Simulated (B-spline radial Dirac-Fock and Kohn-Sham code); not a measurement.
Neutral Fr. Computed with a B-spline radial code: Dirac partial waves in the static Dirac–Fock field with Furness–McCarthy exchange, no polarisation or absorption.

What should this plot look like? Differential cross section for elastic electron scattering and the Sherman function against angle at 14.6 keV, computed at the marked angles.

At 14.6 keV the cross section is 19.2 bohr²/sr at 5°, 0.0046 at 90° and 0.0072 at 175°, with a minimum near 105°; among the marked angles the Sherman function is largest in size at 120° (−0.34), though it can peak far more sharply between them at a deep minimum; the integral is 3.30 bohr².

The result:

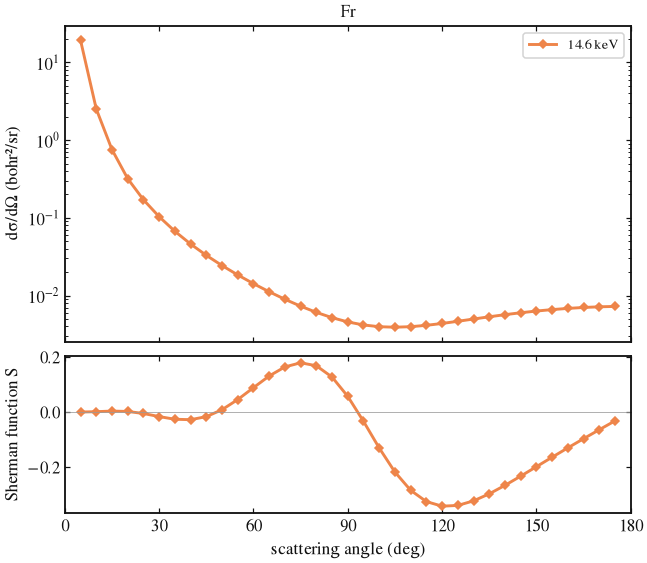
